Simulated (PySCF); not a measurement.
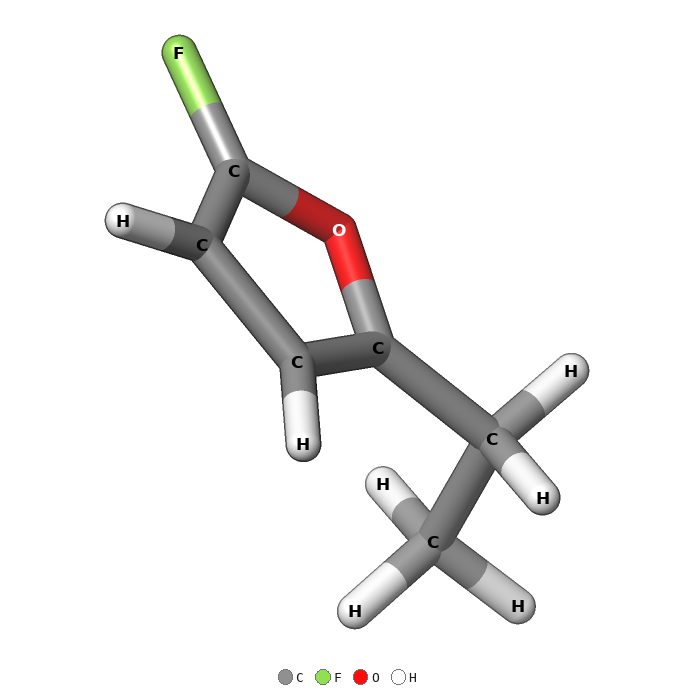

Rendered structure (stick style). Every bond is drawn as one stick, whatever its order.

The computed structure is the end point of a GFN2-xTB optimisation. No frequency run is at hand to confirm it as a minimum.

> What is the molecular formula?

C₆H₇FO, 15 atoms: 6 carbon, 7 hydrogen, 1 fluorine and 1 oxygen.

> How many bonds of each kind are drawn?

7 C–H, 5 C–C, 2 C–O, 1 C–F.

> Does it have rings?

Independent rings (smallest set): 1 of 5 members, 1 of them aromatic.

> Name functional groups in it.

Among them: C–F bond.

> Which point group does it belong to?

C1.

More results for the same structure follow; atom numbers are the same in all pictures, views and colours differ.

## Electronic properties

No frequency run is at hand to confirm it as a minimum. Properties computed with PBE0/def2-SVPD, gas phase (PySCF 2.14.0). Excitations: vertical, linear response.

> Estimate the lowest vertical singlet excitation.

5.88 eV.

> What is the HOMO energy (Kohn–Sham orbital)?

−6.34 eV.

> What is the brightest of the 6 lowest singlets?

6.09 eV.

> What is the mean static polarisability?

72.0 bohr³.

## Bond orders

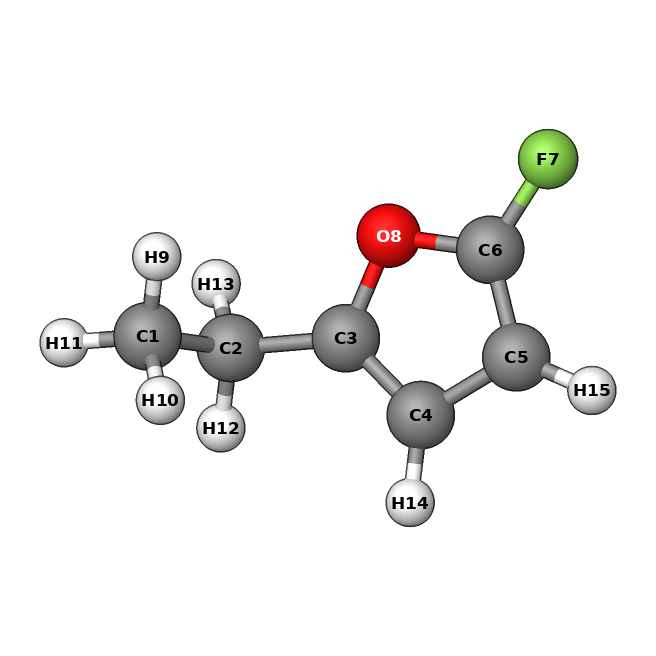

Every bond is drawn as one stick. No frequency run is at hand to confirm it as a minimum. Method: PBE0/pcSseg-1 (PySCF 2.14.0).

List the Mayer bond orders of C1–C2, C2–C3, C3–C4, C3–O8, C4–C5, C5–C6, C6–F7, C6–O8 (bonds between heavy atoms, one of each equivalent set).

```
 bond  Mayer order  length (Å)
C1–C2         1.04       1.531
C2–C3         1.05       1.489
C3–C4         1.60       1.361
C3–O8         1.00       1.360
C4–C5         1.21       1.422
C5–C6         1.62       1.354
C6–F7         1.02       1.329
C6–O8         1.12       1.336
```

## NMR shielding

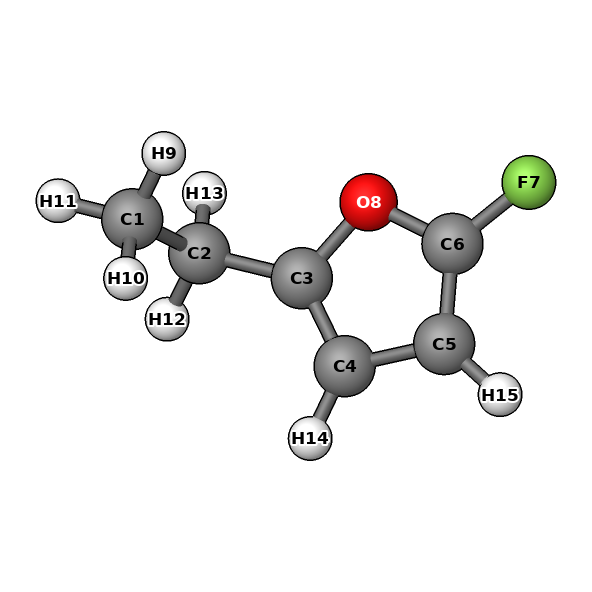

No frequency run is at hand to confirm it as a minimum. Level of theory: GIAO PBE0/pcSseg-1 NMR shielding, non-relativistic, gas phase (PySCF 2.14.0). Principal shieldings σ11 ≤ σ22 ≤ σ33, span Ω = σ33 − σ11, skew κ = 3(σiso − σ22)/Ω.

Give the shielding tensors of the O atoms.

```
atom    σ11  σ22    σ33  σiso      Ω     κ
  O8  −65.1  7.7  196.8  46.5  261.9  0.44
```

Shieldings and span in ppm.

Wall times with 15 atoms in the input: PBE0/pcSseg-1 NMR shielding, 24 s; TDDFT PBE0/def2-SVPD, 28 s. They ran on one thread of Intel Xeon Platinum 8488C. This isn't a like-for-like benchmark. The hosts were shared with other jobs.
